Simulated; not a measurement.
Band-structure calculation, with input and output: Sc3Ga2N5

Sc3Ga2N5 (10 atoms in the cell), computed with DFT PBE, scalar-relativistic, plane waves, PAW, no spin polarisation.

The structure was made by a generator, so it may or may not be a known phase. Figures and captions count atoms from 1; the log counts them from 0 in places.

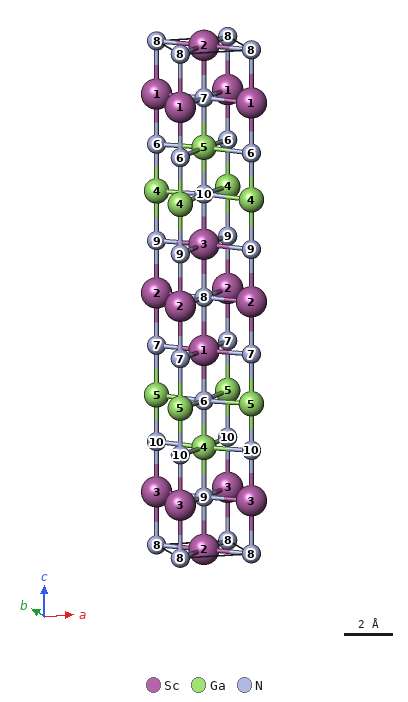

Fig. 1: The input geometry (ball-and-stick view of the cell 2 times as large as that of the calculation, set on its symmetry axes, seen slightly off an axis; atoms are numbered from 1 in the order of the input). An atom can appear more than once, as a periodic image. Near neighbours in the periodic cell (some may lie outside the picture): Sc has 6 N at 2.16 to 2.28 Å; Ga has 6 N at 2.01 to 2.24 Å; N has 5 Ga at 2.01 to 2.24 Å and 1 Sc at 2.16 Å; N has 1 Ga at 2.13 Å and 5 Sc at 2.24 to 2.25 Å; N has 6 Sc at 2.24 to 2.28 Å.

## Input
```yaml
crystal:
  lattice:
    - [-1.583683513, 1.583683513, 10.8339920872]
    - [1.583683513, -1.583683513, 10.8339920872]
    - [1.583683513, 1.583683513, -10.8339920872]
  atoms:
    - { symbol: Sc, position: [0.8946430526, 0.8946430526, 0.0] }
    - { symbol: Sc, position: [0.5, 0.5, 0.0] }
    - { symbol: Sc, position: [0.1053569474, 0.1053569474, 0.0] }
    - { symbol: Ga, position: [0.7022978205, 0.7022978205, 0.0] }
    - { symbol: Ga, position: [0.2977021795, 0.2977021795, 0.0] }
    - { symbol: "N", position: [0.7949912893, 0.7949912893, 0.0] }
    - { symbol: "N", position: [0.3961389242, 0.3961389242, 0.0] }
    - { symbol: "N", position: [0.0, 0.0, 0.0] }
    - { symbol: "N", position: [0.6038610758, 0.6038610758, 0.0] }
    - { symbol: "N", position: [0.2050087107, 0.2050087107, 0.0] }
basis:
  ecutwfc: 420
kpoints:
  mp_grid: { grid: [16, 16, 16] }
  band_path:
    path:
      - [[0.0, 0.0, 0.0], [0.0, 0.0, 0.5], [0.25, 0.25, 0.25], [0.0, 0.5, 0.0], [0.0, 0.0, 0.0], [0.5, 0.5, -0.5], [0.25534195, 0.74465805, -0.25534195]]
      - [[-0.25534195, 0.25534195, 0.25534195], [0.0, 0.0, 0.0]]
      - [[0.0, 0.0, 0.5], [-0.0106839, 0.0106839, 0.5]]
      - [[0.5, 0.5, -0.0106839], [0.5, 0.5, -0.5]]
    npoints: 14
hamiltonian:
  xc: pbe
scf:
  occupations: { method: gaussian, width: 0.01 }
  n_extra_bands: 25
output:
  forces: true
  stress: true
  eigenvalues: true
  populations: true
  dos: { projected: true, de: 0.02, nscf_kmesh: { grid: [20, 20, 20] } }
  bader: true
  write_density: true
  write_potential: true
  elf: true
  volumetric_format: npy
```

Hardware: 4 threads of Intel Xeon @ 2.50GHz (Skylake/Cascade Lake), 189 GiB of memory available, shared host.

Launch command:
```bash
dft run input.yaml --threads 4 --pin off --max-ram 8192MiB --backend cpu --events-out ev --progress --plain --runs-dir out
```

## The program's output
```
basis.fft_grid_basis auto: the FFT boxes are laid along the combinations [[1, -1, 0], [0, 1, 0], [1, 0, 1]] of the cell's own vectors, 4.479, 11.063 and 3.167 Å long. The dense box has 30×75×24 points. Along the cell's own vectors, as sized, it would have 75×75×75, 7.81 times as many. Of the 16 symmetry operations that the crystal satisfies within crystal.symmetry.tolerance (time reversal apart; of a slab, those that keep its plane) the dense box along the cell's own vectors carries 16, and the one as laid loses 14 of those. basis.fft_grid_basis: typed keeps the cell's own vectors: state it where this run's energies or levels are differenced outside the engine with another run's, or held beside a run that keeps those vectors. Those combinations have planes normal to reciprocal vector 3, as the cell's own vectors have. Each planar average written beside output.write_density, output.write_potential has a row for each plane of the box: 24. The volumetric files lie along those combinations, not along the cell's own vectors: a cube or XSF file states them, and fields.json those of NumPy files.
scf.n_extra_bands = 25 over 42 filled bands (N_el = 84.0): the run solves 67 bands
Engine: dft, x86_64-unknown-linux-gnu
Pseudopotentials: kind: paw
Pseudopotential: Sc, paw, valence charge 11, recommended cutoff 420 eV (normal), Sc.paw
Pseudopotential: Ga, paw, valence charge 13, recommended cutoff 420 eV (normal), Ga.paw
Pseudopotential: N, paw, valence charge 5, recommended cutoff 420 eV (normal), N.paw
Functional definition: PBE
  parameter kappa = 0.804
  parameter beta = 0.06672455060314922
  exchange = pbe_x(kappa = kappa, mu = beta*pi^2/3)
  correlation = pbe_c(beta = beta)
Crystal: 10 atoms, lattice volume = 108.689 Å³
Basis set: ecut = 420 eV, 2113 PW (Γ), FFT grids on a1−a2, a2, a1+a3, exchange–correlation on 60×150×48 points (8 copies of the dense FFT grid, shifted against one another)
Bands: 67, of which v1, the nominal top of the filled ones, is band 42 counted from 1 (41 counted from 0)
Symmetry: 16 space group operations
Space group: I4/mmm (ITA 139), of the structure as read, at distance tolerance 4.8e-5 Å
k-points: 349 of 4096
Non-local potential: Sc, projectors of the file, l = 0: 3, l = 1: 2, l = 2: 3, l = 3: 1
Non-local potential: Ga, projectors of the file, l = 0: 2, l = 1: 2, l = 2: 3, l = 3: 1
Non-local potential: N, projectors of the file, l = 0: 2, l = 1: 2, l = 2: 1
PAW form: soft (Blöchl's): semilocal exchange-correlation on the pseudo side does not see the compensation charge
PAW one-centre angular grid: Sc, 590 points (default); XC on 64 Gauss nodes
PAW one-centre angular grid: Ga, 590 points (default); XC on 64 Gauss nodes
PAW one-centre angular grid: N, 110 points (default); XC on 64 Gauss nodes
Initial density: superposition of atomic densities (neutral atoms: chi_scale 0, normalization atom), corrected by the library's trained network
Initial wavefunctions: pseudopotential atomic-orbital guess
Functional: x = pbe(κ = 0.804, μ = 0.2195149727645171), c = pbe(β = 0.06672455060314922)
SCF iter   1: F=—  HF=-15904.634727 eV  |F-HF|=—  |Δ(HF+E_count)|=         —  Δρ=2.97e-3  dr2=8.93e-3  ethr=1.77e-3  ⟨swp⟩=5.0  Hψ=84486  notcnv=0  defer=1861
preconditioner: auto → Resta (q_TF=auto, 2.614 Å⁻¹)  ε∞=3.7  [insulator: Δε(μ)=0.313 eV  Ē_g=19.001 eV  σ=0.010 eV  W_gap=1.00  n_scr=32 (ndim 8)  ℏωp=31.5 eV  f_vac=0.000  D(μ)=0.00/eV (n_scr^D=0)  ε∞_Penn≈3.7]
SCF iter   2: F=—  HF=-15904.632901 eV  |F-HF|=—  |Δ(HF+E_count)|=   1.83e-3  Δρ=1.64e-3  dr2=3.41e-3  ethr=1.06e-5  ⟨swp⟩=2.0  Hψ=29561  notcnv=0  defer=6597
SCF iter   3: F=—  HF=-15904.632456 eV  |F-HF|=—  |Δ(HF+E_count)|=   4.45e-4  Δρ=2.09e-4  dr2=5.00e-5  ethr=4.06e-6  ⟨swp⟩=2.0  Hψ=25189  notcnv=0  defer=6597
SCF iter   4: F=—  HF=-15904.632494 eV  |F-HF|=—  |Δ(HF+E_count)|=   3.78e-5  Δρ=7.38e-5  dr2=3.96e-6  ethr=5.95e-8  ⟨swp⟩=2.0  Hψ=30125  notcnv=0  defer=6597
SCF iter   5: F=—  HF=-15904.632493 eV  |F-HF|=—  |Δ(HF+E_count)|=   1.44e-6  Δρ=2.67e-5  dr2=4.92e-7  ethr=4.72e-9  ⟨swp⟩=2.0  Hψ=27149  notcnv=0  defer=6597
SCF iter   6: F=-15904.632492 eV  HF=-15904.632492 eV  |F-HF|=5.75e-9  |Δ(HF+E_count)|=   3.62e-7  Δρ=7.79e-6  dr2=5.45e-8  ethr=1.19e-10  ⟨swp⟩=11.9  Hψ=171856  notcnv=0
SCF 1 converged in 6 iterations: F = -15904.632492 eV  dr2 = 5.45e-8
  greatest PAW one-centre occupation: 0.998 electrons in one spin orbital (limit 2), on the Sc atom at site 2 (counted from 0), in its partial waves of l = 0
```

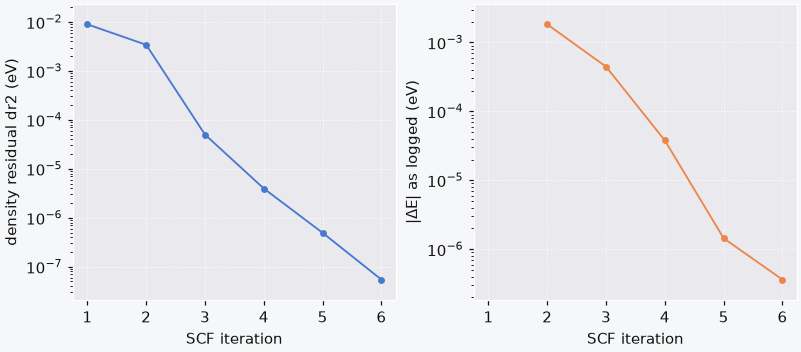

Fig. 2: Convergence of the self-consistent field: density residual dr2 and size of the energy change against the SCF iteration. The residual falls at every step.

```
NSCF: frozen V_eff on 130 k-points
NSCF: frozen V_eff on 641 k-points
SCF converged after 6 iterations
Free energy (F): -15904.632492 eV
Harris-Foulkes:  -15904.632492 eV  (|F-HF|=5.75e-9)
Internal energy: -15904.632492 eV  (E = F + TS)
E sigma→0 (E₀):  -15904.632492 eV
Fermi energy:    12.534116 eV
--- Per-component energies (eV) ---
  E_band       = -231.382539
  E_kinetic    = 1676.286215
  E_local      = -6202.737268  (includes V_loc(G=0)·N_el)
  E_nonlocal   = 1327.756287
  E_hartree    = 2572.872385
  E_xc         = -756.957037
  E_vxc        = -893.526999  (∫ρ·V_xc dr)
  E_paw        = -7490.866069  (= ΣΔE_a)
  E_vpaw       = -1284.908445  (= ΣTr[D̂ρ^β])
  E_aug_tail   = 0.000370  (compensation charges beyond the density's cutoff)
  E_ewald      = -7030.987375
  E_smearing   = -0.000000  (= −TS)
  E_closure    = -0.000000  (closes the sum)
  Σ components = -15904.632492   (vs F -15904.632492, Δ=0.00e0)
--- Forces (eV/Å), atoms counted from 1 ---
  atom   1  Sc     0.00000000     0.00000000    -0.00343815
  atom   2  Sc     0.00000000     0.00000000    -0.00000000
  atom   3  Sc     0.00000000     0.00000000     0.00343815
  atom   4  Ga    -0.00000000     0.00000000     0.00786698
  atom   5  Ga     0.00000000     0.00000000    -0.00786698
  atom   6  N      0.00000000     0.00000000     0.00878035
  atom   7  N      0.00000000     0.00000000     0.00571722
  atom   8  N     -0.00000000     0.00000000     0.00000000
  atom   9  N      0.00000000     0.00000000    -0.00571722
  atom  10  N      0.00000000    -0.00000000    -0.00878035
  max |Σ_I F_I| component: 1.73e-18 eV/Å
--- Stress (GPa, compression-positive) ---
       -0.002387       0.000000       0.000000
        0.000000      -0.002387       0.000000
       -0.000000      -0.000000       0.027427
  P = ⅓ Tr σ = 0.0076 GPa (0.076 kbar)
--- Band table (eV; the first three rows and the last of 349) ---
  k-point 0: bands = ["-35.8788", "-35.8653", "-35.7368", "-14.7449", "-14.6165", "-14.4168", "-14.4168", "-14.3876", "-14.3876", "-14.3598", "-14.2285", "-14.2285", "-3.4070", "-2.7565", "-2.0170", "-1.8082", "-1.7274", "-1.6774", "-1.6447", "-1.6440", "-1.6440", "-1.5861", "-1.5206", "-1.5206", "-1.1691", "-0.5739", "0.7077", "7.3608", "8.0621", "9.1024", "9.3419", "9.7682", "9.7682", "11.1434", "11.1434", "11.5988", "11.5988", "11.6927", "11.6927", "11.9159", "12.3939", "12.3939", "12.6762", "13.3228", "14.2936", "14.5024", "15.0974", "15.6069", "15.6069", "16.2798", "16.5517", "16.8807", "16.8807", "16.9961", "17.2452", "17.6302", "17.6302", "18.3376", "18.4270", "20.0117", "20.4724", "20.7967", "23.2364", "23.5656", "23.7645", "24.1479", "24.5223"]
  k-point 1: bands = ["-35.8753", "-35.8627", "-35.7352", "-14.7385", "-14.6221", "-14.4314", "-14.4289", "-14.4258", "-14.3986", "-14.3324", "-14.2424", "-14.2381", "-3.3270", "-2.7246", "-1.9867", "-1.8011", "-1.7222", "-1.6645", "-1.6561", "-1.6466", "-1.6155", "-1.5640", "-1.5287", "-1.5209", "-1.1089", "-0.5198", "0.7051", "7.4153", "7.7083", "8.8198", "9.2435", "9.5861", "10.1815", "10.9181", "11.0742", "11.2903", "11.3630", "11.4111", "11.4389", "11.8217", "11.8793", "12.2383", "13.2044", "13.7277", "14.6146", "14.7832", "15.2106", "15.5020", "15.8092", "16.5487", "16.8258", "16.8551", "16.9190", "17.3080", "17.5670", "17.6059", "17.6097", "18.5487", "18.5771", "20.0741", "20.6164", "20.7797", "22.8529", "23.2582", "23.7473", "23.8401", "24.1983"]
  k-point 2: bands = ["-35.8656", "-35.8554", "-35.7304", "-14.7217", "-14.6359", "-14.4923", "-14.4636", "-14.4556", "-14.4297", "-14.3146", "-14.2755", "-14.2655", "-3.1072", "-2.6445", "-1.9154", "-1.7804", "-1.7067", "-1.6805", "-1.6720", "-1.6536", "-1.6279", "-1.5416", "-1.5219", "-1.3688", "-0.9416", "-0.3788", "0.6984", "7.1262", "7.5693", "8.2449", "9.1143", "9.1160", "10.3030", "10.4211", "10.4681", "10.7077", "10.8637", "11.0077", "11.1671", "11.5639", "11.6054", "11.9514", "14.1555", "14.5539", "15.2327", "15.3312", "15.4974", "15.6243", "16.3180", "16.6763", "16.7869", "17.1280", "17.2945", "17.5127", "17.5507", "17.7517", "18.3463", "18.9817", "19.2292", "20.2627", "20.7615", "20.9830", "22.0050", "22.4396", "22.7017", "23.5989", "24.3887"]
  k-point 348: bands = ["-35.8788", "-35.8653", "-35.7369", "-14.7454", "-14.6157", "-14.4168", "-14.4168", "-14.3876", "-14.3876", "-14.3602", "-14.2285", "-14.2285", "-3.3878", "-2.7588", "-1.9614", "-1.9239", "-1.8082", "-1.7274", "-1.6447", "-1.6440", "-1.6440", "-1.5860", "-1.5206", "-1.5206", "-0.7910", "-0.7261", "0.6464", "7.5264", "7.8569", "8.7069", "9.7681", "9.7681", "10.4923", "10.8744", "11.1157", "11.1157", "11.5588", "11.5588", "11.8557", "11.8557", "12.2789", "12.2789", "12.6746", "13.3273", "14.2894", "14.9283", "15.3813", "15.6903", "15.6903", "16.2798", "16.5517", "16.7654", "16.7654", "16.9962", "17.0657", "17.6817", "17.6817", "17.9468", "18.7264", "19.1375", "20.4956", "22.3605", "22.7133", "23.1534", "23.6430", "24.5178", "24.5178"]
--- Löwdin populations: 10 sites ---
  site symbol       q [e]
     0     Sc     10.0156
     1     Sc     10.0941
     2     Sc     10.0156
     3     Ga     12.3159
     4     Ga     12.3159
     5      N      5.7548
     6      N      5.8173
     7      N      5.8525
     8      N      5.8173
     9      N      5.7548
  spilling = 0.002929 (of n_electrons = 84.000000)
--- Bader charges: 10 sites ---
  site symbol  charge [e]  shift [e]
     0     Sc      1.8372     0.0001
     1     Sc      1.8090     0.0003
     2     Sc      1.8372     0.0001
     3     Ga      1.5492     0.0047
     4     Ga      1.5492     0.0047
     5      N     -1.6224     0.0038
     6      N     -1.7624     0.0008
     7      N     -1.8122     0.0003
     8      N     -1.7623     0.0008
     9      N     -1.6224     0.0038
  estimated error of the sums over rays = 4.7e-4 e
```

## File bader_charges.tsv
```
# site	symbol	x_ang	y_ang	z_ang	partial_charge_e	electrons	volume_ang3	relative_density_drop	shared_charge_e	partial_wave_shift_e
# quadrature_error_electrons = 4.7e-4
0	Sc	0.0000	0.0000	19.3851	1.83719	19.16281	8.65	-	1.83719	0.00013
1	Sc	0.0000	0.0000	10.8340	1.80901	19.19099	8.83	-	1.80901	0.00027
2	Sc	0.0000	0.0000	2.2829	1.83718	19.16282	8.65	-	1.83718	0.00013
3	Ga	0.0000	0.0000	15.2174	1.54917	29.45083	8.78	-	1.54917	0.00469
4	Ga	0.0000	0.0000	6.4506	1.54916	29.45084	8.78	-	1.54916	0.00469
5	N	0.0000	0.0000	17.2259	-1.62242	8.62242	12.18	-	-1.62242	0.00379
6	N	0.0000	0.0000	8.5835	-1.76235	8.76235	13.33	-	-1.76235	0.00079
7	N	0.0000	0.0000	0.0000	-1.81217	8.81217	13.97	-	-1.81217	0.00030
8	N	0.0000	0.0000	13.0845	-1.76235	8.76235	13.33	-	-1.76235	0.00079
9	N	0.0000	0.0000	4.4421	-1.62242	8.62242	12.18	-	-1.62242	0.00379
```

## File populations.tsv
```
# site	symbol	l	j	q
# orbitals = lowdin
# n_electrons = 84.000000
# spilling = 0.002929
0	Sc	0_3S	-	1.934203
0	Sc	0_4S	-	0.385308
0	Sc	1_3P	-	5.984961
0	Sc	2_3D	-	1.711106
1	Sc	0_3S	-	1.943167
1	Sc	0_4S	-	0.412667
1	Sc	1_3P	-	5.986149
1	Sc	2_3D	-	1.752137
2	Sc	0_3S	-	1.934203
2	Sc	0_4S	-	0.385308
2	Sc	1_3P	-	5.984961
2	Sc	2_3D	-	1.711106
3	Ga	0_4S	-	0.823905
3	Ga	1_4P	-	1.502769
3	Ga	2_3D	-	9.989275
4	Ga	0_4S	-	0.823905
4	Ga	1_4P	-	1.502769
4	Ga	2_3D	-	9.989275
5	N	0_2S	-	1.517788
5	N	1_2P	-	4.237048
6	N	0_2S	-	1.531974
6	N	1_2P	-	4.285323
7	N	0_2S	-	1.559066
7	N	1_2P	-	4.293452
8	N	0_2S	-	1.531974
8	N	1_2P	-	4.285323
9	N	0_2S	-	1.517788
9	N	1_2P	-	4.237048
```

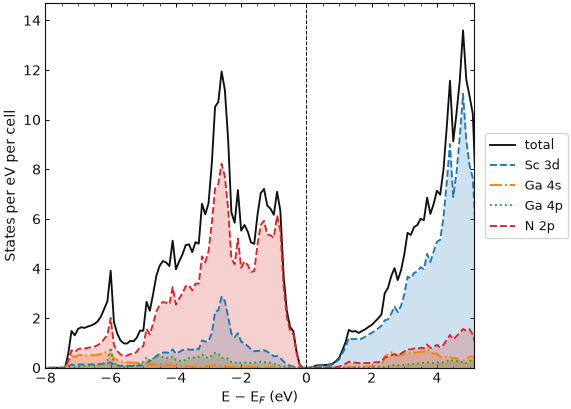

Fig. 3: Density of states (projected on Löwdin-orthogonalised atomic shells), with energies from the Fermi level.

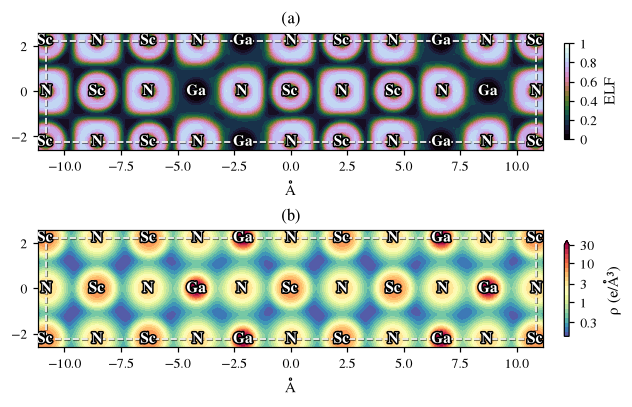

Fig. 4: (a) electron localisation function; (b) valence pseudo-density on the (11̄0) plane of the conventional cell. The section cuts through Sc, Ga and N sites. Ga–N (2.01 Å): the density is about 0.66 e/Å³ at the midpoint; the ELF is about 0.45 at the midpoint. Sc–N (2.16 Å): ρ at the midpoint is about 0.48 e/Å³; the ELF is about 0.20 at the midpoint. Ga–N (2.13 Å): the density is about 0.49 e/Å³ at the midpoint; the ELF is about 0.35 at the midpoint. Sc–N (2.24 Å): ρ at the midpoint is about 0.41 e/Å³; the ELF is about 0.20 at the midpoint. Ga–N (2.24 Å): ρ is about 0.41 e/Å³ halfway; the ELF is about 0.35 at the midpoint. Away from the nuclei the density in this plane falls to 0.13 e/Å³ at its lowest. The strong features right at Sc lie inside the PAW spheres (semicore, d or f shells) and say nothing about bonding. Core electrons are frozen (PAW), so the fields are smoothed inside the atomic spheres.

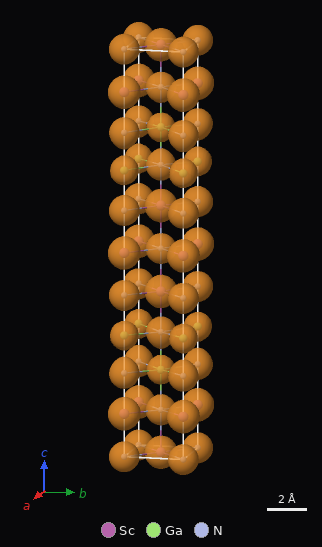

Fig. 5: Isosurface of the valence electron density at 0.8 e/Å³ (orange), seen slightly off an axis. Sticks mark near contacts. The outline is the cell set on symmetry axes. At this value the density breaks into separate islands; it holds about 70 % of the electrons treated as valence (semicore included). It is pinched off along the Ga–N (2.01 Å), Sc–N (2.16 Å), Ga–N (2.13 Å) and Sc–N (2.24 Å) contacts. On the grid the lowest density along these lines, outside the cores, is 0.64 e/Å³ (Ga–N, 2.01 Å), 0.48 e/Å³ (Sc–N, 2.16 Å), 0.49 e/Å³ (Ga–N, 2.13 Å) and 0.41 e/Å³ (Sc–N, 2.24 Å).

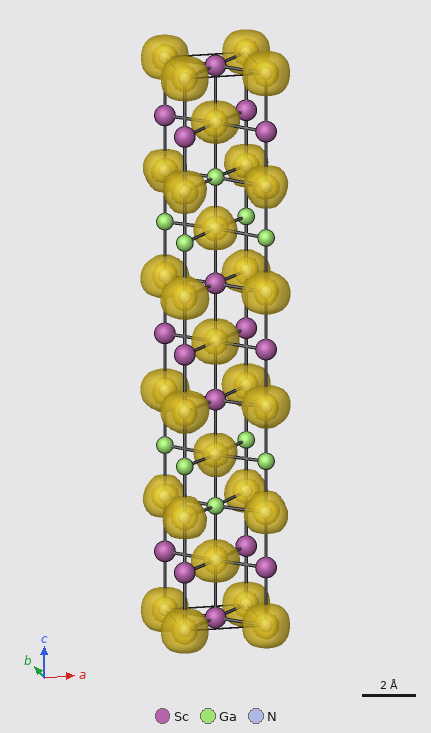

Fig. 6: Isosurface of the ELF at 0.75 (yellow), seen slightly off an axis. Core shells and regions of very low density are left out. Sticks mark near contacts. The outline is the cell set on symmetry axes. Profiles from the grid: Ga–N (2.01 Å): the ELF is about 0.45 at the midpoint. Sc–N (2.16 Å): the ELF is about 0.20 at the midpoint.

## Summary

```json
{"quantity": "outcome", "value": "converged"}
{"quantity": "space group (tolerance 0.01 Å)", "value": "I4/mmm (139)"}
{"quantity": "electrons treated", "value": "84"}
{"quantity": "free energy", "value": "−15904.6325 eV"}
{"quantity": "Fermi energy", "value": "12.534 eV"}
{"quantity": "gap on the k-point mesh", "value": "0.28 eV"}
{"quantity": "gap on the band path", "value": "0.28 eV"}
{"quantity": "pressure", "value": "0.01 GPa"}
{"quantity": "largest force (length of the vector)", "value": "0.009 eV/Å"}
{"quantity": "wall time", "value": "4.6 min (CPU time 18 min)"}
{"quantity": "peak memory", "value": "2.9 GiB"}
```
